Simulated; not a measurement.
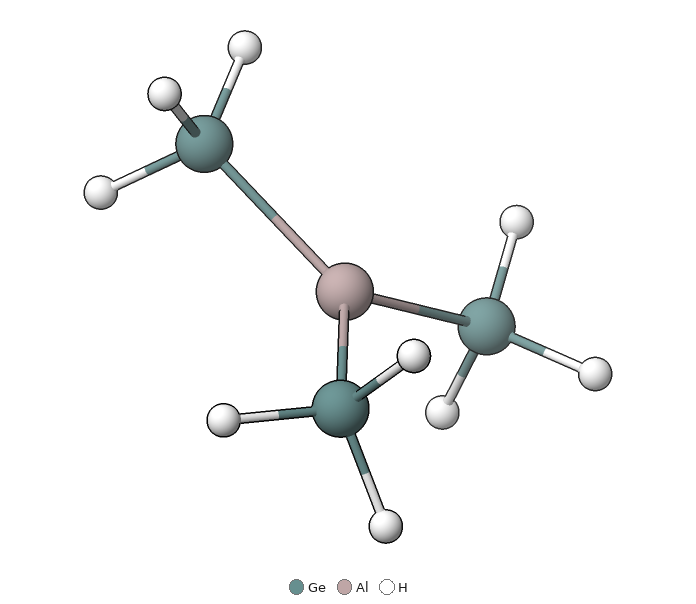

The structure as it stands in the input.

Input file:

```yaml
crystal:
  periodic: [false, false, false]
  atoms:
    - {symbol: Ge, position_ang: [-1.213344, 1.971262, -0.893515]}
    - {symbol: Al, position_ang: [-0.014949, 0.002737, 0.024273]}
    - {symbol: Ge, position_ang: [1.796910, 0.298121, 1.692638]}
    - {symbol: Ge, position_ang: [-0.594591, -2.273341, -0.774503]}
    - {symbol: H, position_ang: [-0.497254, 2.463253, -2.170248]}
    - {symbol: H, position_ang: [-1.257291, 3.166526, 0.078086]}
    - {symbol: H, position_ang: [-2.665367, 1.651773, -1.300383]}
    - {symbol: H, position_ang: [1.945227, -0.910716, 2.637395]}
    - {symbol: H, position_ang: [1.618113, 1.552200, 2.570116]}
    - {symbol: H, position_ang: [3.149540, 0.455663, 0.964280]}
    - {symbol: H, position_ang: [-1.150724, -2.286097, -2.211853]}
    - {symbol: H, position_ang: [-1.692595, -2.875634, 0.129088]}
    - {symbol: H, position_ang: [0.596725, -3.250250, -0.730571]}
basis:
  gaussian: {orbitals: "6-31G*"}
hamiltonian: {xc: {name: BLYP}}
md: {timestep: 0.5 fs, n_steps: 20, ensemble: nve, temperature: 500, initial_velocities: maxwell_boltzmann, seed: 258}
```

Command:

```sh
dft run in.yaml --threads 2 --pin off --events-out ev --progress --plain --max-ram 20480MiB --backend cpu
```

What the program printed (its end):

```
mean field -176278.32919432 eV, -6478.1091121482 hartree, gradient 7.4e-5 eV, S^2 0.000000; 0 other end points of the search recorded, 0 dependent functions left out
the calculation of the forces begins
reference -176278.32968651 eV, -6478.1091302358 hartree; 59, 59 occupied and 83, 83 virtual orbitals, 1697 factors
1697 factors; their error is unknown
mean field -176278.32919432 eV, -6478.1091121482 hartree, gradient 7.4e-5 eV, S^2 0.000000; 1 other end points of the search recorded, 0 dependent functions left out
the calculation of the forces begins
reference -176278.32968651 eV, -6478.1091302358 hartree; 59, 59 occupied and 83, 83 virtual orbitals, 1697 factors
md step    20: t =    10.00 fs  T =   305.8 K  F+E_penalty+E_count = -176278.32919432 eV  E_kin = 0.434734 eV  conserved = -176277.89446002 eV  (26 SCF iters)
Total energy: -176278.32968651 eV, -6478.1091302358 hartree
Atom 0 at    -1.227320     1.990158    -0.896581 Å, force    -0.656074    -0.029957     0.586058 eV/Å
Atom 1 at    -0.007671     0.000076    -0.038601 Å, force     0.555787     0.302380     0.339977 eV/Å
Atom 2 at     1.791825     0.270104     1.692336 Å, force     0.026042     0.537506     0.055388 eV/Å
Atom 3 at    -0.568849    -2.262657    -0.751981 Å, force    -1.029356    -0.558279     0.475212 eV/Å
Atom 4 at    -0.467712     2.470779    -2.168463 Å, force    -0.026912     0.376064     0.053224 eV/Å
Atom 5 at    -1.570479     3.100638     0.243490 Å, force     0.362468    -0.422942    -0.819341 eV/Å
Atom 6 at    -2.625189     1.472913    -1.402635 Å, force     0.084217     0.187998    -0.026302 eV/Å
Atom 7 at     1.800146    -0.960511     2.688326 Å, force     0.144356     0.404150    -0.020138 eV/Å
Atom 8 at     1.681002     1.701553     2.405406 Å, force    -0.088439    -0.620271     0.092235 eV/Å
Atom 9 at     3.219047     0.442112     1.056576 Å, force    -0.041367    -0.283339    -0.004804 eV/Å
Atom 10 at    -1.309042    -2.241138    -2.120727 Å, force    -0.024281    -0.141076    -0.128580 eV/Å
Atom 11 at    -1.801490    -2.593099     0.326754 Å, force     0.864215     0.030138    -0.697718 eV/Å
Atom 12 at     0.443942    -3.467905    -0.760003 Å, force    -0.170655     0.217627     0.094789 eV/Å
Dipole moment:     0.023597     0.032922    -0.091004 e Å
```

The run converged.

The calculation behind this (13 atoms in its input) took 85 s of wall time on 2 threads of AMD EPYC 7R13. The host was shared, so the time is rough. The program was a development build.
